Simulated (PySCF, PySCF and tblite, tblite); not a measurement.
# C₆H₁₀F₂: a scan of pseudorotation

How do energy and shieldings of C₆H₁₀F₂ (`C[C@H]1CCC(F)(F)C1`) change along pseudorotation?

Programs: PySCF 2.14.0 with density-fitted response routines of our own, and tblite 0.8.0. All values are computed, except where a source is named. Atoms count from 0 throughout.

### 1 The starting structure

18 atoms, charge 0, multiplicity 1; geometry from: force field or distance geometry start.

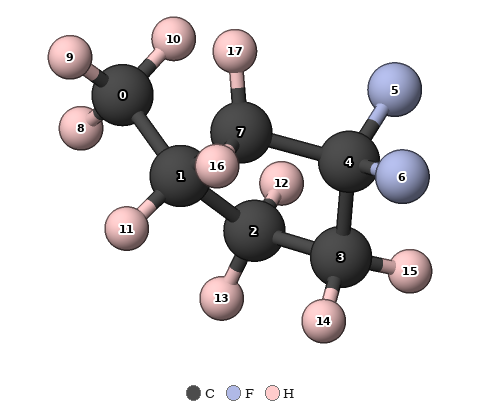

The starting geometry (carbon dark grey, fluorine light blue, hydrogen pink), atoms numbered.

### 2 GFN2-xTB relaxation, start minimum

Job settings and geometry (Å):

```
{"job": {"xc": "GFN2-xTB", "basis": "xTB", "kind": "relax"}, "charge": 0, "multiplicity": 1}
C      2.029100    -0.412800     0.258000
C      0.777300     0.407700    -0.098900
C      0.020800    -0.189500    -1.276800
C     -1.446200     0.137200    -0.985300
C     -1.512700    -0.109700     0.522300
F     -1.553700    -1.439000     0.764800
F     -2.605000     0.446200     1.066000
C     -0.223400     0.490100     1.073000
H      2.710100    -0.459400    -0.593100
H      2.552300     0.042400     1.103500
H      1.755400    -1.437400     0.538200
H      1.097100     1.419600    -0.340100
H      0.147100    -1.270700    -1.332000
H      0.338900     0.246500    -2.234500
H     -1.687300     1.180200    -1.215800
H     -2.127800    -0.520700    -1.520600
H     -0.384900     1.536200     1.354400
H      0.104000    -0.060400     1.960000
```

Command:

```sh
$ OMP_NUM_THREADS=1 python ens_run.py task.json out
```

The driver reads the study from task.json and runs its stages one after another.

What it wrote:

```text
step      E/eV     max force
  0    -746.68328    1.159
  1    -746.72163    0.271
  2    -746.72926    0.266
  3    -746.73467    0.184
  4    -746.73774    0.126
  5    -746.74003    0.118
  6    -746.74171    0.147
  7    -746.74316    0.113
  8    -746.74407    0.079
  9    -746.74462    0.056
 10    -746.74504    0.067
 11    -746.74551    0.083
 12    -746.74608    0.071
 13    -746.74663    0.048
 14    -746.74705    0.051
 15    -746.74736    0.054
 16    -746.74766    0.051
 17    -746.74804    0.051
 18    -746.74848    0.052
 19    -746.74897    0.053
 20    -746.74947    0.060
 21    -746.74996    0.052
 22    -746.75045    0.046
 23    -746.75099    0.051
 24    -746.75164    0.057
 25    -746.75235    0.060
 26    -746.75297    0.068
 27    -746.75343    0.067
 28    -746.75378    0.058
 29    -746.75411    0.046
 30    -746.75448    0.038
 31    -746.75484    0.042
 32    -746.75514    0.039
 33    -746.75538    0.031
 34    -746.75562    0.030
 35    -746.75590    0.037
 36    -746.75623    0.043
 37    -746.75655    0.042
 38    -746.75682    0.036
 39    -746.75706    0.035
 40    -746.75736    0.046
 41    -746.75774    0.061
 42    -746.75823    0.070
 43    -746.75898    0.068
 44    -746.76016    0.069
 45    -746.76166    0.082
 46    -746.76275    0.106
 47    -746.76177    0.252
 48    -746.76542    0.139
 49    -746.76696    0.103
 50    -746.76969    0.110
 51    -746.77151    0.397
 52    -746.77654    0.130
 53    -746.77859    0.106
 54    -746.78098    0.192
 55    -746.78339    0.089
 56    -746.78571    0.085
 57    -746.78797    0.100
 58    -746.78928    0.093
 59    -746.79104    0.090
 60    -746.79252    0.061
 61    -746.79318    0.052
 62    -746.79356    0.051
 63    -746.79393    0.047
 64    -746.79432    0.041
 65    -746.79464    0.041
 66    -746.79484    0.026
 67    -746.79497    0.030
 68    -746.79509    0.031
 69    -746.79523    0.026
 70    -746.79538    0.032
 71    -746.79553    0.028
 72    -746.79568    0.033
 73    -746.79585    0.034
 74    -746.79607    0.037
 75    -746.79634    0.037
 76    -746.79657    0.036
 77    -746.79674    0.027
 78    -746.79685    0.027
 79    -746.79697    0.024
 80    -746.79708    0.021
 81    -746.79718    0.017
 82    -746.79721    0.012
 83    -746.79724    0.010
 84    -746.79725    0.009
 85    -746.79726    0.008
 86    -746.79728    0.009
 87    -746.79730    0.009
 88    -746.79732    0.010
 89    -746.79734    0.010
 90    -746.79735    0.010
 91    -746.79738    0.009
 92    -746.79740    0.008
 93    -746.79743    0.010
 94    -746.79745    0.010
 95    -746.79746    0.008
 96    -746.79748    0.008
 97    -746.79749    0.007
 98    -746.79749    0.007
 99    -746.79750    0.006
100    -746.79751    0.006
101    -746.79752    0.006
102    -746.79753    0.008
103    -746.79754    0.008
104    -746.79755    0.008
105    -746.79756    0.005
106    -746.79757    0.006
107    -746.79758    0.007
108    -746.79759    0.006
109    -746.79760    0.005
110    -746.79760    0.005
111    -746.79760    0.005
112    -746.79761    0.004
113    -746.79761    0.002
```

Relaxing gained 0.114 eV and moved the atoms by 0.50 Å on average (rms).

### 3 Relaxed scan, pseudorotation

Job settings and geometry (Å):

```
{"job": {"xc": "GFN2-xTB", "basis": "xTB", "coordinate": [["phase", [1, 2, 3, 4, 7], 1]], "kind": "drive"}, "charge": 0, "multiplicity": 1}
C      2.153852    -0.151387     0.198137
C      0.749184     0.370732    -0.061618
C      0.039871    -0.330816    -1.225458
C     -1.433413     0.020547    -1.024816
C     -1.605728     0.121402     0.494093
F     -2.353311    -0.911947     0.983415
F     -2.317391     1.236608     0.835380
C     -0.207268     0.135633     1.113303
H      2.785794     0.017294    -0.670392
H      2.597702     0.357279     1.050389
H      2.132403    -1.218957     0.406168
H      0.796724     1.444048    -0.271647
H      0.182903    -1.409458    -1.141970
H      0.411075    -0.007057    -2.195836
H     -1.666814     0.993884    -1.457491
H     -2.115263    -0.719292    -1.440520
H     -0.135052     0.898033     1.886909
H     -0.024027    -0.840230     1.565177
```

What it wrote:

```text
point  coordinate     E/eV
  0    -72.100     -746.79752
  1    -54.100     -746.79091
  2    -36.200     -746.77396
  3    -18.100     -746.75244
  4     -0.100     -746.73523
  5     18.000     -746.72710
  6     36.000     -746.72860
  7     54.100     -746.74108
  8     72.200     -746.76378
  9     90.100     -746.78482
 10    108.000     -746.78719
 11    125.900     -746.77646
 12    143.900     -746.76362
 13    161.900     -746.74747
 14    179.900     -746.73239
 15    198.000     -746.72649
 16    216.100     -746.73368
 17    234.200     -746.75204
 18    252.200     -746.77437
 19    270.100     -746.79099
```

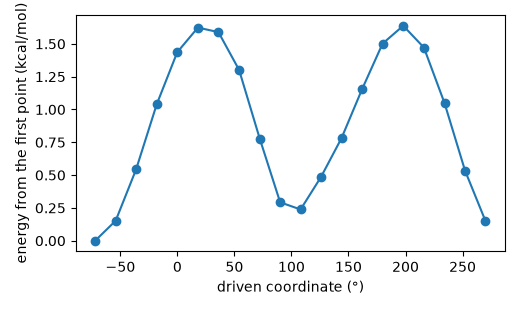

Energy along the scan.

### 4 Shieldings, coordinate held at 359.9: PBE0/pcSseg-1 in chloroform

Job settings and geometry (Å):

```
{"job": {"kind": "nmr", "xc": "PBE0", "basis": "pcSseg-1", "solvent": "chloroform", "every": 2, "pop": false}, "charge": 0, "multiplicity": 1}
C      1.961210    -0.496141     0.274194
C      0.823798     0.447896    -0.099020
C      0.039263    -0.072539    -1.325599
C     -1.444224     0.044438    -0.978144
C     -1.464794    -0.117912     0.534555
F     -1.471061    -1.437921     0.886129
F     -2.599605     0.388687     1.096901
C     -0.207815     0.580869     1.037952
H      2.648054    -0.608481    -0.561547
H      2.517471    -0.107566     1.123906
H      1.567793    -1.475896     0.535333
H      1.247060     1.431382    -0.319606
H      0.287439    -1.121268    -1.493366
H      0.283549     0.481381    -2.229723
H     -1.836042     1.035038    -1.210516
H     -2.060769    -0.705898    -1.469693
H     -0.461047     1.621739     1.236119
H      0.136388     0.126017     1.965328
```

What it wrote:

```text
coarse grid: 14888 points
cycle   1  E = -433.6874877109  dE =  9.875e-01  |g| = 7.319e-01  |ddm| = 3.613e+00
cycle   2  E = -433.6286488826  dE =  5.884e-02  |g| = 9.809e-01  |ddm| = 9.880e-01
cycle   3  E = -433.7854128664  dE = -1.568e-01  |g| = 7.241e-02  |ddm| = 5.599e-01
cycle   4  E = -433.7862978443  dE = -8.850e-04  |g| = 3.449e-02  |ddm| = 7.379e-02
cycle   5  E = -433.7865519212  dE = -2.541e-04  |g| = 4.328e-03  |ddm| = 2.830e-02
cycle   6  E = -433.7865554072  dE = -3.486e-06  |g| = 1.735e-03  |ddm| = 4.979e-03
final grid: 144176 points
cycle   7  E = -433.8481033036  dE = -5.707e-05  |g| = 1.004e-02  |ddm| = 3.398e-02
cycle   8  E = -433.8480878454  dE =  1.546e-05  |g| = 1.349e-02  |ddm| = 1.865e-02
cycle   9  E = -433.8481271711  dE = -3.933e-05  |g| = 1.028e-03  |ddm| = 1.032e-02
cycle  10  E = -433.8481273388  dE = -1.677e-07  |g| = 2.918e-04  |ddm| = 8.138e-04
cycle  11  E = -433.8481273526  dE = -1.381e-08  |g| = 5.792e-05  |ddm| = 2.147e-04
cycle  12  E = -433.8481273532  dE = -6.439e-10  |g| = 1.933e-05  |ddm| = 5.860e-05
converged SCF energy = -433.8481273532

GIAO shielding tensors (ppm)
atom      isotropic    diamagn.    paramagn.     s11        s22        s33       span
  0 C      160.882     246.579     -85.696    144.521    154.690    183.436     38.915
  1 C      155.377     247.060     -91.683    131.038    166.046    169.047     38.009
  2 C      153.556     248.036     -94.480    127.011    152.875    180.781     53.770
  3 C      146.594     250.817    -104.223    120.675    146.081    173.025     52.350
  4 C       47.251     244.356    -197.104     34.612     53.314     53.829     19.217
  5 F      290.123     476.391    -186.269    220.886    297.474    352.008    131.121
  6 F      294.290     471.889    -177.600    172.553    328.678    381.638    209.085
  7 C      140.859     249.998    -109.139    116.870    140.736    164.971     48.101
  8 H       30.602      29.210       1.392     26.040     28.070     37.697     11.657
  9 H       30.500      29.252       1.249     25.954     27.653     37.895     11.941
 10 H       30.748      30.436       0.312     26.636     30.367     35.240      8.604
 11 H       29.303      31.775      -2.473     25.898     26.643     35.367      9.468
 12 H       30.256      31.482      -1.225     25.932     29.726     35.111      9.180
 13 H       29.477      30.342      -0.865     25.157     27.322     35.952     10.795
 14 H       29.525      30.365      -0.840     25.364     28.090     35.121      9.758
 15 H       29.456      29.270       0.185     25.720     27.322     35.325      9.605
 16 H       29.223      30.920      -1.698     24.970     28.221     34.478      9.508
 17 H       29.866      30.950      -1.084     26.130     29.379     34.090      7.960
```

It took 33 s on 1 thread of Intel Xeon at 2.80GHz, shared host; peak memory 1 GiB.

Key values: HOMO -8.75 eV, LUMO 1.36 eV; dipole 2.95 D.

Orbitals, density, ELF and potential are computed afterwards from the orbital file.

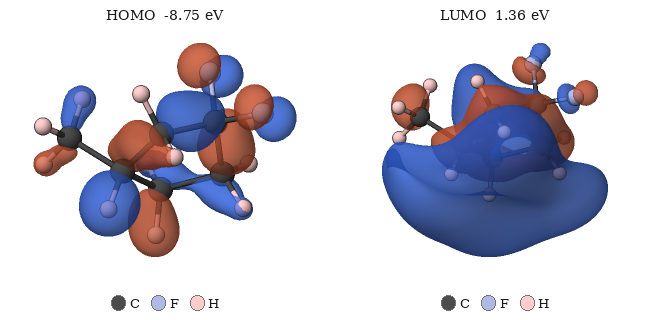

Frontier orbitals at PBE0/pcSseg-1; each surface holds 70 % of the orbital's density, blue and red mark the sign.

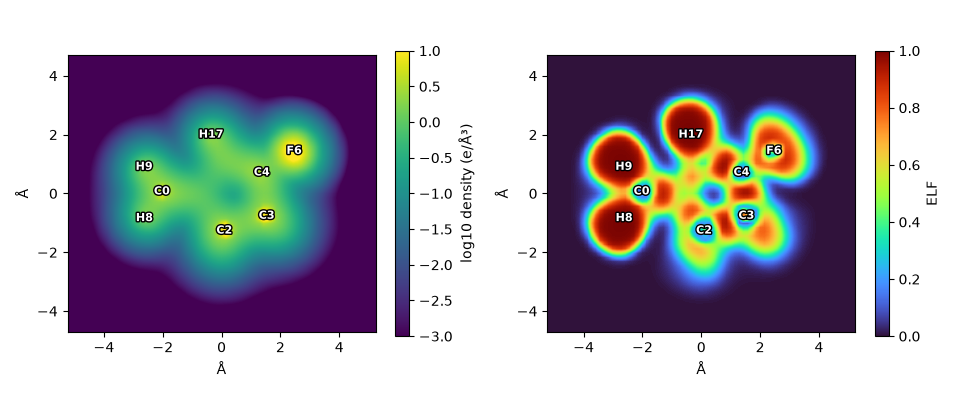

Density (left) and ELF (right) in a plane through or near 8 of the atoms.

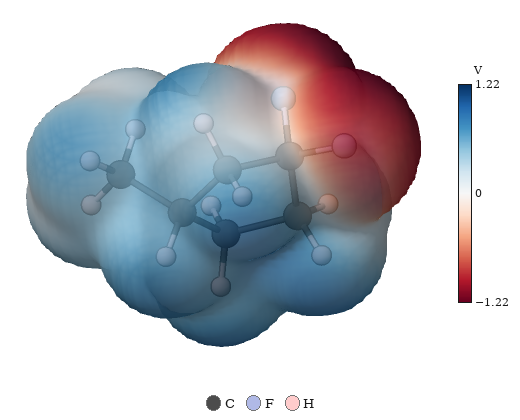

Electrostatic potential on the surface of density 0.002 e/bohr³; red is low, blue high. It runs from -1.22 V near F6 to 0.90 V near H14.

### 5 Shieldings, coordinate held at 72.2: PBE0/pcSseg-1 in chloroform

Job settings and geometry (Å):

```
{"job": {"kind": "nmr", "xc": "PBE0", "basis": "pcSseg-1", "solvent": "chloroform", "every": 2, "pop": false}, "charge": 0, "multiplicity": 1}
C      1.697071    -0.762716     0.261513
C      0.893680     0.487363    -0.086845
C      0.061547     0.289303    -1.366155
C     -1.303429    -0.253230    -0.916107
C     -1.344557    -0.084637     0.604345
F     -1.296353    -1.294639     1.236311
F     -2.526656     0.457859     1.022334
C     -0.157519     0.791858     0.984020
H      2.403226    -0.990438    -0.533640
H      2.257512    -0.609768     1.180804
H      1.040997    -1.617807     0.398689
H      1.582699     1.327836    -0.199659
H      0.555709    -0.390526    -2.057336
H     -0.069188     1.246949    -1.871517
H     -2.132002     0.296009    -1.360088
H     -1.425367    -1.308499    -1.159552
H     -0.482481     1.831344     0.933152
H      0.184432     0.574423     1.994305
```

What it wrote:

```text
coarse grid: 14888 points
cycle   1  E = -433.6855953872  dE =  9.897e-01  |g| = 7.358e-01  |ddm| = 3.605e+00
cycle   2  E = -433.6255966626  dE =  6.000e-02  |g| = 9.877e-01  |ddm| = 9.886e-01
cycle   3  E = -433.7846827438  dE = -1.591e-01  |g| = 7.111e-02  |ddm| = 5.584e-01
cycle   4  E = -433.7855127883  dE = -8.300e-04  |g| = 3.561e-02  |ddm| = 7.339e-02
cycle   5  E = -433.7857838932  dE = -2.711e-04  |g| = 4.387e-03  |ddm| = 2.939e-02
cycle   6  E = -433.7857874856  dE = -3.592e-06  |g| = 1.704e-03  |ddm| = 5.060e-03
final grid: 144176 points
cycle   7  E = -433.8479645005  dE = -5.793e-05  |g| = 1.002e-02  |ddm| = 3.576e-02
cycle   8  E = -433.8479480686  dE =  1.643e-05  |g| = 1.360e-02  |ddm| = 1.895e-02
cycle   9  E = -433.8479886645  dE = -4.060e-05  |g| = 1.022e-03  |ddm| = 1.051e-02
cycle  10  E = -433.8479888231  dE = -1.586e-07  |g| = 3.169e-04  |ddm| = 8.217e-04
cycle  11  E = -433.8479888391  dE = -1.594e-08  |g| = 5.735e-05  |ddm| = 2.239e-04
cycle  12  E = -433.8479888397  dE = -6.343e-10  |g| = 1.840e-05  |ddm| = 6.003e-05
converged SCF energy = -433.8479888397

GIAO shielding tensors (ppm)
atom      isotropic    diamagn.    paramagn.     s11        s22        s33       span
  0 C      163.965     247.926     -83.961    139.114    166.878    185.904     46.789
  1 C      151.465     247.117     -95.652    130.524    160.023    163.849     33.325
  2 C      154.504     247.861     -93.357    129.380    156.044    178.086     48.706
  3 C      148.437     249.554    -101.117    121.547    140.988    182.776     61.229
  4 C       45.080     243.746    -198.666     33.897     47.037     54.306     20.409
  5 F      271.846     475.705    -203.858    190.543    285.600    339.397    148.854
  6 F      284.025     472.276    -188.251    165.886    325.384    360.807    194.921
  7 C      139.819     250.103    -110.283    119.578    141.628    158.251     38.673
  8 H       30.716      29.805       0.911     26.172     28.016     37.960     11.788
  9 H       30.706      29.810       0.896     26.226     27.960     37.932     11.706
 10 H       30.409      30.861      -0.453     25.617     31.290     34.319      8.702
 11 H       29.407      31.713      -2.306     25.074     27.101     36.046     10.972
 12 H       30.093      30.861      -0.767     25.964     28.052     36.264     10.300
 13 H       29.449      30.647      -1.198     24.490     27.607     36.251     11.762
 14 H       29.299      29.315      -0.016     24.717     28.199     34.983     10.266
 15 H       29.156      29.557      -0.401     25.520     27.878     34.071      8.551
 16 H       29.363      30.917      -1.555     25.194     28.094     34.800      9.606
 17 H       29.753      30.754      -1.001     26.472     28.179     34.607      8.135
```

Wall time 26 s (1 thread of Intel Xeon at 2.80GHz, shared host); peak memory 1 GiB.

This run: HOMO -8.80 eV, LUMO 1.38 eV; dipole 2.94 D.

### 6 Shieldings, coordinate held at 143.9: PBE0/pcSseg-1 in chloroform

Job settings and geometry (Å):

```
{"job": {"kind": "nmr", "xc": "PBE0", "basis": "pcSseg-1", "solvent": "chloroform", "every": 2, "pop": false}, "charge": 0, "multiplicity": 1}
C      1.824938    -0.683301     0.113590
C      0.859645     0.483701    -0.078513
C     -0.019685     0.289496    -1.325872
C     -1.244606    -0.469986    -0.825526
C     -1.497566     0.153887     0.541253
F     -2.142681    -0.702033     1.386439
F     -2.342738     1.223220     0.434864
C     -0.136740     0.585545     1.092526
H      2.502489    -0.758051    -0.733727
H      2.420568    -0.538757     1.011863
H      1.283299    -1.621236     0.207877
H      1.442395     1.403428    -0.164471
H      0.503909    -0.246689    -2.114507
H     -0.332259     1.259591    -1.714952
H     -2.114162    -0.365181    -1.472053
H     -1.030590    -1.529539    -0.685691
H     -0.215043     1.602089     1.477182
H      0.138952    -0.071361     1.916616
```

What it wrote:

```text
coarse grid: 14888 points
cycle   1  E = -433.6842056606  dE =  9.892e-01  |g| = 7.370e-01  |ddm| = 3.609e+00
cycle   2  E = -433.6226727305  dE =  6.153e-02  |g| = 9.926e-01  |ddm| = 9.927e-01
cycle   3  E = -433.7835594076  dE = -1.609e-01  |g| = 7.031e-02  |ddm| = 5.627e-01
cycle   4  E = -433.7843734012  dE = -8.140e-04  |g| = 3.533e-02  |ddm| = 7.282e-02
cycle   5  E = -433.7846408367  dE = -2.674e-04  |g| = 4.624e-03  |ddm| = 2.965e-02
cycle   6  E = -433.7846449814  dE = -4.145e-06  |g| = 1.706e-03  |ddm| = 5.525e-03
final grid: 144176 points
cycle   7  E = -433.8483056364  dE = -5.918e-05  |g| = 1.016e-02  |ddm| = 3.356e-02
cycle   8  E = -433.8482892047  dE =  1.643e-05  |g| = 1.373e-02  |ddm| = 1.897e-02
cycle   9  E = -433.8483301793  dE = -4.097e-05  |g| = 1.004e-03  |ddm| = 1.058e-02
cycle  10  E = -433.8483303339  dE = -1.547e-07  |g| = 3.301e-04  |ddm| = 8.216e-04
cycle  11  E = -433.8483303518  dE = -1.783e-08  |g| = 5.812e-05  |ddm| = 2.330e-04
cycle  12  E = -433.8483303524  dE = -6.647e-10  |g| = 1.891e-05  |ddm| = 6.314e-05
converged SCF energy = -433.8483303524

GIAO shielding tensors (ppm)
atom      isotropic    diamagn.    paramagn.     s11        s22        s33       span
  0 C      162.700     247.433     -84.733    136.637    164.832    186.630     49.993
  1 C      153.384     246.905     -93.520    131.271    163.442    165.440     34.168
  2 C      153.383     248.139     -94.756    128.628    156.686    174.837     46.208
  3 C      148.692     250.220    -101.528    126.539    142.809    176.727     50.187
  4 C       45.370     245.703    -200.333     34.551     47.237     54.322     19.770
  5 F      287.244     473.162    -185.918    169.827    326.413    365.493    195.666
  6 F      282.541     474.263    -191.722    213.185    284.850    349.587    136.402
  7 C      139.533     249.963    -110.430    115.891    137.485    165.224     49.333
  8 H       30.694      29.564       1.130     25.996     27.918     38.167     12.171
  9 H       30.591      29.531       1.060     26.048     28.159     37.568     11.520
 10 H       30.504      30.608      -0.104     26.286     30.196     35.029      8.743
 11 H       29.375      31.682      -2.306     25.262     26.992     35.872     10.609
 12 H       30.206      30.964      -0.758     25.887     28.147     36.586     10.699
 13 H       29.577      30.985      -1.408     25.258     27.556     35.916     10.658
 14 H       29.538      29.237       0.301     25.800     27.435     35.379      9.579
 15 H       29.409      30.646      -1.237     25.929     28.248     34.051      8.122
 16 H       29.051      30.225      -1.174     24.908     28.283     33.963      9.055
 17 H       29.829      31.066      -1.236     25.660     29.922     33.907      8.247
```

It took 26 s on 1 thread of Intel Xeon at 2.80GHz, shared host; peak memory 0.9 GiB.

Key values: HOMO -8.86 eV, LUMO 1.50 eV; dipole 2.97 D.

### 7 Shieldings, coordinate held at 216.1: PBE0/pcSseg-1 in chloroform

Job settings and geometry (Å):

```
{"job": {"kind": "nmr", "xc": "PBE0", "basis": "pcSseg-1", "solvent": "chloroform", "every": 2, "pop": false}, "charge": 0, "multiplicity": 1}
C      2.106012    -0.302900     0.090931
C      0.766332     0.401670    -0.071513
C     -0.032356    -0.103080    -1.296748
C     -1.479825    -0.323423    -0.834788
C     -1.554876     0.312591     0.549000
F     -2.503232    -0.271337     1.336272
F     -1.938751     1.621344     0.467362
C     -0.157177     0.190971     1.134198
H      2.727805    -0.140220    -0.786145
H      2.633715     0.080680     0.960888
H      1.961832    -1.373710     0.219298
H      0.944901     1.475014    -0.184313
H      0.392497    -1.034862    -1.669638
H      0.009059     0.627406    -2.102958
H     -2.212417     0.128799    -1.501266
H     -1.715498    -1.382034    -0.729613
H      0.005839     0.914585     1.930744
H     -0.048051    -0.815749     1.540024
```

What it wrote:

```text
coarse grid: 14888 points
cycle   1  E = -433.6862824172  dE =  9.844e-01  |g| = 7.331e-01  |ddm| = 3.626e+00
cycle   2  E = -433.6256167225  dE =  6.067e-02  |g| = 9.864e-01  |ddm| = 9.943e-01
cycle   3  E = -433.7844963835  dE = -1.589e-01  |g| = 7.136e-02  |ddm| = 5.641e-01
cycle   4  E = -433.7853581904  dE = -8.618e-04  |g| = 3.438e-02  |ddm| = 7.365e-02
cycle   5  E = -433.7856117035  dE = -2.535e-04  |g| = 4.687e-03  |ddm| = 2.898e-02
cycle   6  E = -433.7856160144  dE = -4.311e-06  |g| = 1.709e-03  |ddm| = 5.485e-03
final grid: 144176 points
cycle   7  E = -433.8485390885  dE = -5.894e-05  |g| = 1.009e-02  |ddm| = 3.762e-02
cycle   8  E = -433.8485234679  dE =  1.562e-05  |g| = 1.364e-02  |ddm| = 1.873e-02
cycle   9  E = -433.8485628255  dE = -3.936e-05  |g| = 1.008e-03  |ddm| = 1.043e-02
cycle  10  E = -433.8485629908  dE = -1.653e-07  |g| = 2.984e-04  |ddm| = 8.157e-04
cycle  11  E = -433.8485630057  dE = -1.494e-08  |g| = 5.904e-05  |ddm| = 2.226e-04
cycle  12  E = -433.8485630064  dE = -6.955e-10  |g| = 1.950e-05  |ddm| = 6.330e-05
converged SCF energy = -433.8485630064

GIAO shielding tensors (ppm)
atom      isotropic    diamagn.    paramagn.     s11        s22        s33       span
  0 C      163.303     245.606     -82.302    148.719    155.887    185.304     36.585
  1 C      153.603     247.418     -93.816    129.388    164.148    167.272     37.884
  2 C      155.955     248.040     -92.085    124.811    159.694    183.360     58.548
  3 C      148.668     250.424    -101.755    121.849    145.636    178.520     56.672
  4 C       46.632     246.520    -199.889     34.282     51.535     54.078     19.796
  5 F      294.973     472.201    -177.228    175.877    328.918    380.123    204.247
  6 F      292.266     475.415    -183.149    226.741    297.063    352.996    126.255
  7 C      139.494     250.054    -110.560    114.413    139.354    164.715     50.302
  8 H       30.391      28.895       1.496     25.892     27.778     37.502     11.610
  9 H       30.428      28.877       1.551     25.567     27.971     37.745     12.179
 10 H       30.916      29.988       0.928     27.126     29.430     36.193      9.067
 11 H       29.340      32.153      -2.813     26.122     27.344     34.553      8.432
 12 H       30.235      31.243      -1.008     25.522     29.608     35.574     10.052
 13 H       29.468      30.704      -1.236     24.921     27.613     35.870     10.948
 14 H       29.412      29.073       0.338     25.278     27.821     35.136      9.858
 15 H       29.398      30.283      -0.886     25.117     28.371     34.705      9.587
 16 H       29.408      30.584      -1.176     25.898     28.086     34.240      8.342
 17 H       29.973      31.611      -1.638     25.970     30.046     33.903      7.933
```

Wall time 26 s (1 thread of Intel Xeon at 2.80GHz, shared host); peak memory 1 GiB.

In short: HOMO -8.81 eV, LUMO 1.47 eV; dipole 2.93 D.

(Part 1 of 4 ends here.)
